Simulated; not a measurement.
# Layer-resolved density of states of 1T-GeSe₂ bilayer

The density of states of 1T-GeSe₂ bilayer, projected onto the atoms of each layer (PBE-D3(BJ), 36 × 36 k-points in the plane). Symbols along the top name the layers, the dashed line is the Fermi level. The brightest or darkest 1 % of values share one colour.

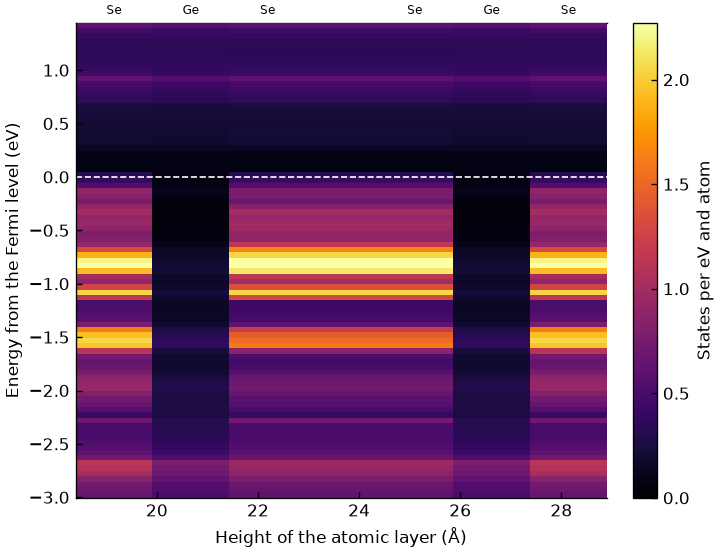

Within 1 eV of the Fermi level the Se layers at 19.1, 22.2, 25.1 and 28.1 Å have the most states, 0.72 per eV and atom, and the Ge layers at 20.7 and 26.6 Å the fewest, 0.17. Only some of the empty bands were computed, so the map stops below the last of them and may lack states near its top. Whether such a sheet can be made isn't tested here.

The run (SCF, bands and DOS, PBE-D3(BJ), GeSe2, 6 atoms, k-mesh 36×36×1, cutoff 420 eV) took 2.5 min on 4 threads of Arm Neoverse V2, shared host.
